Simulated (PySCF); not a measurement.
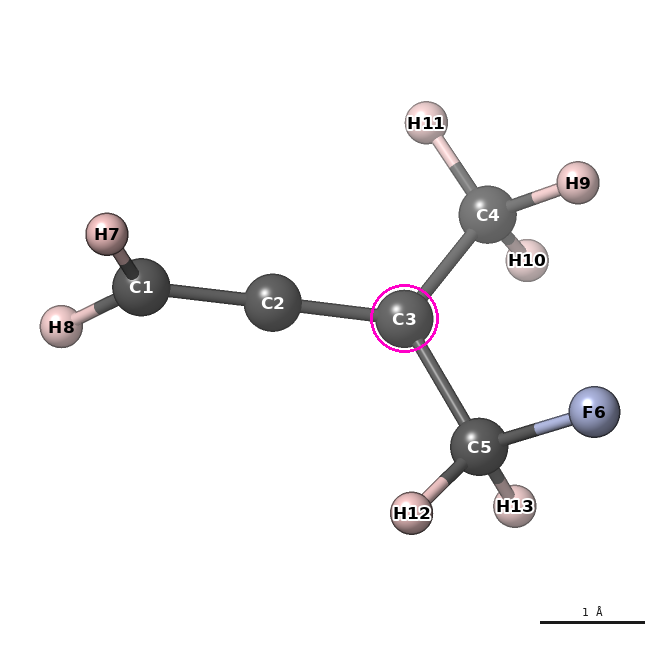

Orthographic view. Distant atoms are faded towards the background colour. The computed structure is the end point of a PBE0-D3(BJ)/def2-SVP optimisation. No frequency run is at hand to confirm it as a minimum.

Q: Name the neighbours of the circled atom.

A: The circled atom is C3; it is bonded to C2, C4, C5.

Q: Which atom is farthest from the viewer?

A: H10, 1.8 Å behind the mean position.

Q: What is the shortest path along bonds from the circled atom to H7?

A: C3–C2–C1–H7, 3 bonds; through space the two are 3.33 Å apart.

Q: Of C5 and H13, which is nearer the viewer?

A: C5; the bond to H13 points away from the viewer, so it looks shorter than its 1.11 Å.

The PBE0-D3(BJ)/def2-SVP geometry optimisation behind this (13 atoms in its input) needed 33 s of wall time on one thread of Arm Neoverse V1, with a peak memory of 0.51 GiB. The host was shared, so the time is rough.
